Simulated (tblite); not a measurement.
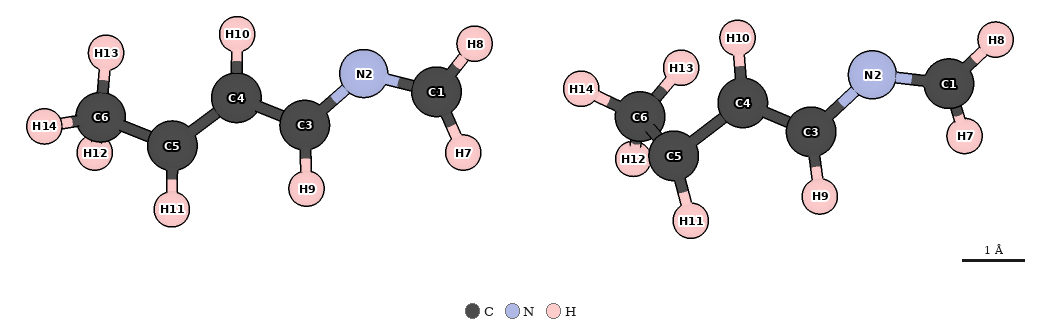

Two geometries of C5H8N (multiplicity 2), drawn at one scale. One is the start of a relaxation, the other its converged end. The picture is a ball-and-stick view, seen at a tilt.

Computed with GFN2-xTB geometry optimisation, gas phase in tblite. 

**Which of the two is the end point?**

The left one is the relaxed one. The energy falls by 30.3 kcal/mol in 85 geometry steps. The atom that moves furthest after the best rigid fit is H13 (0.94 Å). By element the largest moves are H 0.94 Å, C 0.53 Å, N 0.38 Å. Among the contacts that change: C4–C5 1.484 → 1.353 Å, N2–C3 1.415 → 1.323 Å, C3–C4 1.338 → 1.406 Å, C5–C6 1.520 → 1.485 Å. Among the angles between lasting bonds that change: C4–C5–C6 105.4° → 124.3°, N2–C1–H7 116.9° → 124.0°, C4–C5–H11 113.6° → 119.5°. Among other motions, groups turn about N2–C3 by about 30°.

Timing: the GFN2-xTB geometry optimisation behind this (14 atoms in its input) took 0.72 s on one thread of Intel Xeon at 2.7 GHz, with a peak memory of 0.18 GiB. The host was shared with other jobs.
